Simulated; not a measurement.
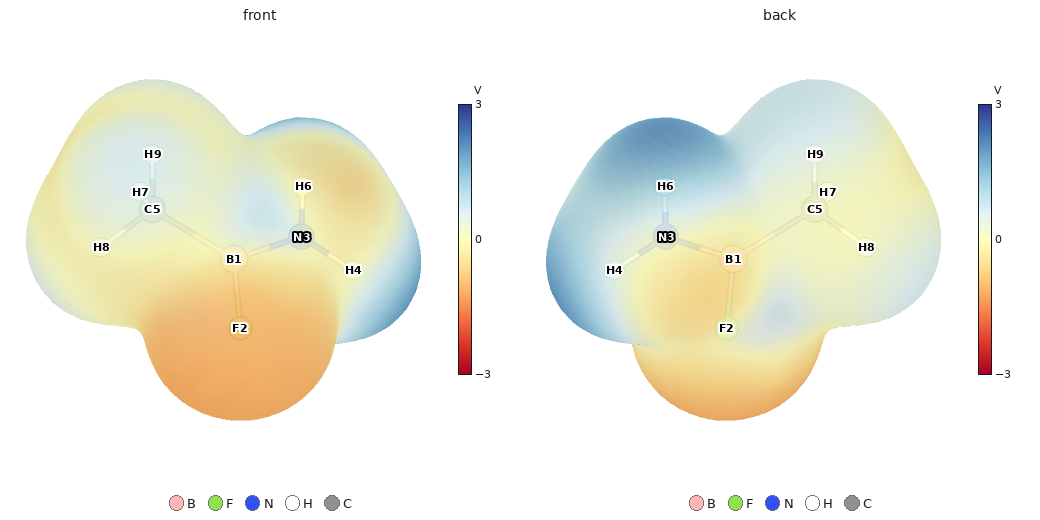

The picture shows: CH5BFN. The electrostatic potential painted on the density surface at 0.002 e/bohr³, seen from the front and from behind; the colour scale runs from red (negative) to blue (positive).

The reactant side of a reaction path; geometry: PBE0-D4/def2-TZVP.

Method: RKS PBE0-D4/def2-TZVPP.

Input file:

```
crystal:
  periodic: [false, false, false]
  atoms:
    - {symbol: B, position_ang: [0.059130, -0.047750, 0.540324]}
    - {symbol: F, position_ang: [0.130447, 0.352159, 1.825061]}
    - {symbol: N, position_ang: [0.221826, -1.412587, 0.293710]}
    - {symbol: H, position_ang: [0.385038, -2.078071, 1.029818]}
    - {symbol: C, position_ang: [-0.196345, 1.029832, -0.567582]}
    - {symbol: H, position_ang: [0.186335, -1.809032, -0.627217]}
    - {symbol: H, position_ang: [0.588521, 1.791905, -0.541409]}
    - {symbol: H, position_ang: [-1.137460, 1.553732, -0.374582]}
    - {symbol: H, position_ang: [-0.237492, 0.619810, -1.578222]}
basis:
  gaussian: {orbitals: def2-TZVPP}
hamiltonian: {xc: pbe0, dispersion: d4}
output: {orbitals: {seedname: orbitals}}
```

Command:

```sh
dft run in.yaml --threads 2 --pin off --events-out ev --progress --plain --max-ram 4352MiB
```

Where is the surface potential most negative and most positive?

Answer. The most negative region (about −1.2 V) lies over F2, the most positive (about +2.1 V) over H6.

Run time: the PBE0-D4/def2-TZVPP run behind this (9 atoms in its input) took 2.5 s (wall time) on 2 threads of Arm Neoverse V1. The host was shared with other jobs. The program was a development build.
